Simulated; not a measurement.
# Structure of BeSe

BeSe (space group P4/nmm, No. 129); a = 4.577 Å and c = 4.569 Å. The picture shows the structure after relaxing cell and atoms with PBEsol.

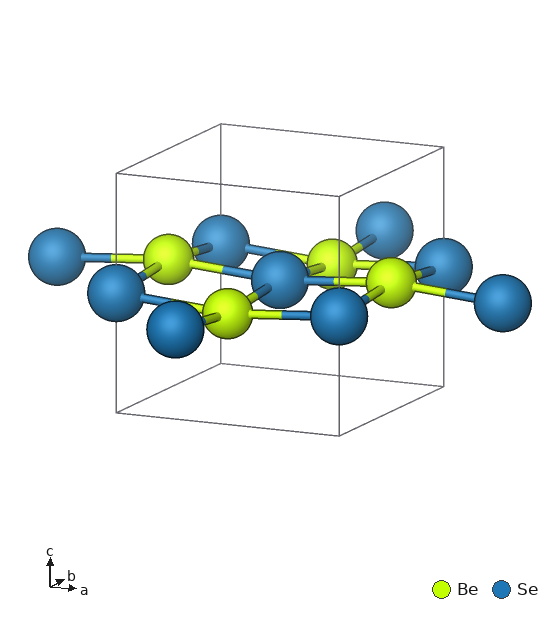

The frame is the conventional cell. Atoms beyond the cell are drawn where they complete the neighbours of those inside.

## Read from the plot

1. By how many Se atoms is Be surrounded, and in which shape?
2. And seen from Se: to which atoms is it bound?
3. Which formula do these two numbers give?

## Answers

1. Four Se, in a flat square, 2.30 Å away.
2. To four Be.
3. Each Be has 4 bonds to Se and each Se has 4 to Be, so there is 4/4 = 1 Se for each Be: BeSe.

The structure was constructed for the calculation and doesn't come from an experiment.

Cost of the run (cell relaxation, PBEsol, BeSe, 4 atoms, k-mesh 10×10×10, cutoff 420 eV): 6.7 s of wall time on 4 threads of Intel Xeon Platinum 8488C (Sapphire Rapids), shared host.
